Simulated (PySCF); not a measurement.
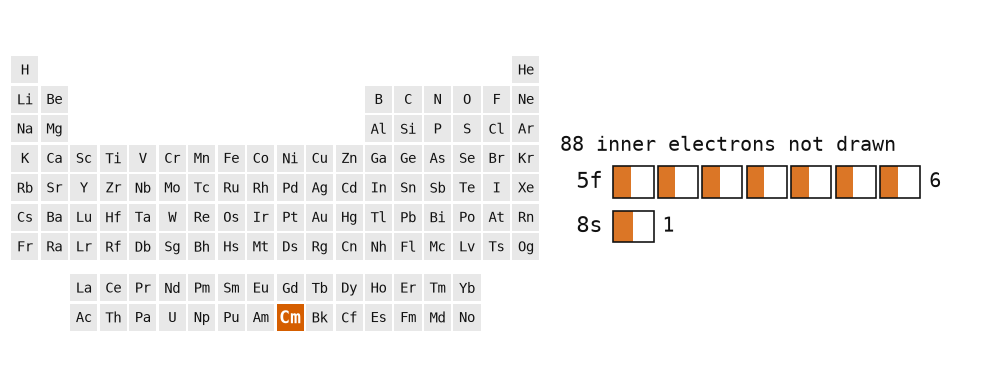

Fig. 1: Left, the place of curium in the periodic table; right, the outer shells of the nominal configuration: a box for each of the 2l + 1 orbitals, shaded by the share of the shell that is filled, with the electron count at the right.

## Atomic calculation, with input and output: Cm⁺

System: Cm⁺, configuration 1s2 2s2 2p6 3s2 3p6 3d10 4s2 4p6 4d10 4f14 5s2 5p6 5d10 5f6 6s2 6p6 7s2 8s1, multiplicity 8.
Method: unrestricted MN15, ANO-RCC-VTZP, spin-free X2C-1e, Gaussian nucleus (PySCF).

### Results in brief

- outcome: converged
- total energy: −31253.7765 hartree
- ⟨S²⟩: 15.785
- ⟨L²⟩: 12.13
- SCF iterations: 14
- hardware: 1 CPU thread, shared host
- CPU time: 51 s (integrals apart)

### Notes

The driver held the occupations shell by shell, and empty f and d levels lie below the filled 8s. The script shown fixes the counts by irreducible representation only, so by itself it can fall to another configuration. This is not the ground configuration of the species.

### Input
```python
from pyscf import gto, scf, dft, mp, cc
import basis_set_exchange as bse
mol = gto.M(atom="Cm 0 0 0", charge=1, spin=7, symmetry="D2h",
            basis=gto.basis.parse(bse.get_basis("ANO-RCC-VTZP", elements=["Cm"], fmt="nwchem")),
            nucmod="G")
mf = dft.UKS(mol, xc="MN15").sfx2c1e()
mf.irrep_nelec = {'Ag': (14, 13), 'B1g': (3, 3), 'B2g': (3, 3), 'B3g': (3, 3), 'Au': (2, 1), 'B1u': (9, 7), 'B2u': (9, 7), 'B3u': (8, 7)}
mf.kernel()
```

The script is an equivalent of what the driver set up; the driver started from orbitals of its own, so the log can be shorter than this script's would be, and it computed the properties (radii, ⟨L²⟩, response) afterwards. It held the occupations shell by shell, which the script's counts by irreducible representation don't always enforce.

### Log (extracts)
```
damping factor = 0
level_shift factor = 0
DIIS = <class 'pyscf.scf.diis.CDIIS'>
diis_start_cycle = 1
diis_space = 10
diis_damp = 0
SCF conv_tol = 1e-09
SCF conv_tol_grad = None
number electrons alpha = 51  beta = 44
XC functionals = MN15
    H. S. Yu, X. He, S. L. Li, and D. G. Truhlar.,  Chem. Sci. 7, 5032-5051 (2016)
    H. S. Yu, X. He, S. L. Li, and D. G. Truhlar.,  Chem. Sci. 7, 5032-5051 (2016)
cycle= 1 E= -31253.7742336406  delta_E= -0.062  |g|= 0.193  |ddm|= 0.187
cycle= 2 E= -31253.775558028  delta_E= -0.00132  |g|= 0.108  |ddm|= 0.0418
cycle= 3 E= -31253.7765490827  delta_E= -0.000991  |g|= 0.0256  |ddm|= 0.0274
cycle= 4 E= -31253.7766567517  delta_E= -0.000108  |g|= 0.00182  |ddm|= 0.0126
cycle= 5 E= -31253.7766814254  delta_E= -2.47e-05  |g|= 0.00131  |ddm|= 0.0146
cycle= 6 E= -31253.776708159  delta_E= -2.67e-05  |g|= 0.00125  |ddm|= 0.0173
cycle= 7 E= -31253.7767244005  delta_E= -1.62e-05  |g|= 0.00128  |ddm|= 0.0102
cycle= 8 E= -31253.7766202276  delta_E= 0.000104  |g|= 0.000941  |ddm|= 0.0803
cycle= 9 E= -31253.7765850331  delta_E= 3.52e-05  |g|= 0.000733  |ddm|= 0.0434
cycle= 10 E= -31253.7765549449  delta_E= 3.01e-05  |g|= 0.000285  |ddm|= 0.0699
cycle= 11 E= -31253.7765496718  delta_E= 5.27e-06  |g|= 0.000395  |ddm|= 0.0351
cycle= 12 E= -31253.7765494714  delta_E= 2e-07  |g|= 0.0001  |ddm|= 0.00724
cycle= 13 E= -31253.776549442  delta_E= 2.94e-08  |g|= 9.49e-06  |ddm|= 0.00368
cycle= 14 E= -31253.776549442  delta_E= 2.55e-11  |g|= 2.43e-06  |ddm|= 0.000384
converged SCF energy = -31253.776549442  <S^2> = 15.78499  2S+1 = 8.0087426
```

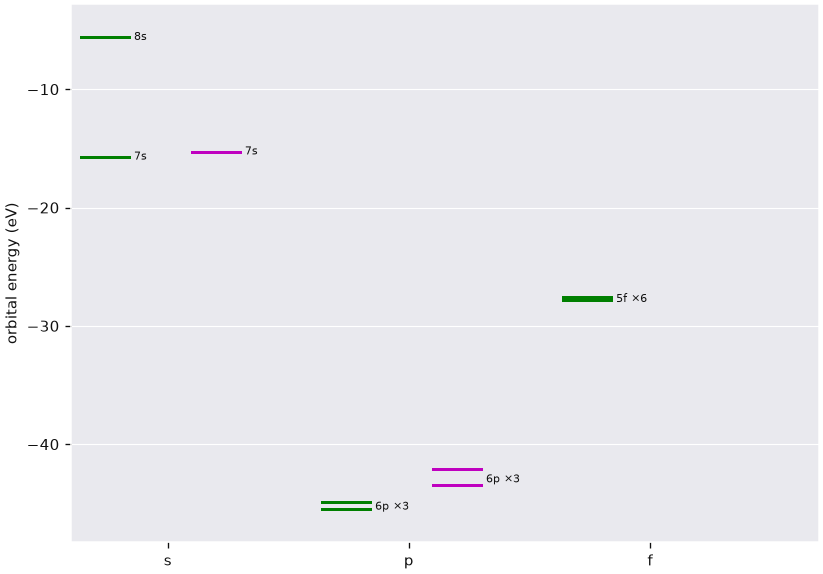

Fig. 2: Orbital energies of the mean field, from the top down to −45.5 eV, by angular momentum, α spin at the left of each column and β at the right; ×n counts the orbitals under one label. Empty levels that the record names by l alone aren't drawn. The highest filled orbital is 8s α at −5.59 eV, the lowest empty one f α at −20.9 eV.
